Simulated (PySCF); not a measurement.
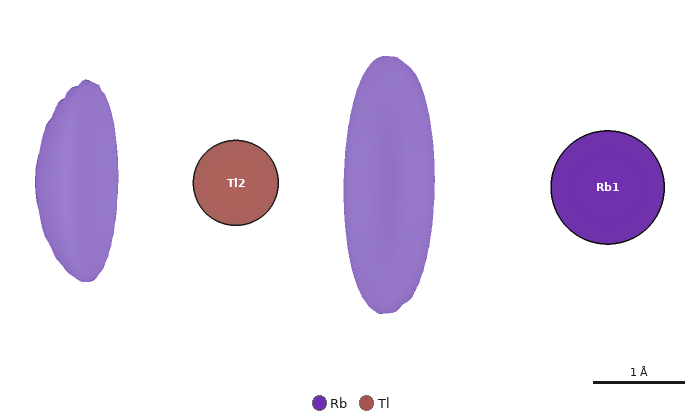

Figure 1: RbTl (charge +1, doublet). Isosurface of the ELF at 0.75 (purple), seen from one side. Only the valence region is drawn (cores and ρ < 0.01 e/Å³ removed).

Core potentials replace the inner electrons of Rb and Tl.

Method: PySCF 2.14.0, PBE0/def2-SVP, non-relativistic Hamiltonian with scalar-relativistic core potentials where named, at a bond length of 4.243 Å.

```yaml
atoms:
  - { symbol: Rb, position_ang: [0.0000, 0.0000, -3.0002] }
  - { symbol: Tl, position_ang: [0.0000, 0.0000, 1.2428] }
```

> What do the ELF domains correspond to?

The ELF exceeds this value in one lobe of the valence shell of Tl pointing towards Rb (polar bonds) and one lobe on Tl, pointing away from the bonds (non-bonding electrons).

Values along some short contacts:
Rb–Tl (4.24 Å): the ELF peaks at about 0.85 in the valence shell of Tl, 1.8 Å from its nucleus, and is about 0.55 at the midpoint.
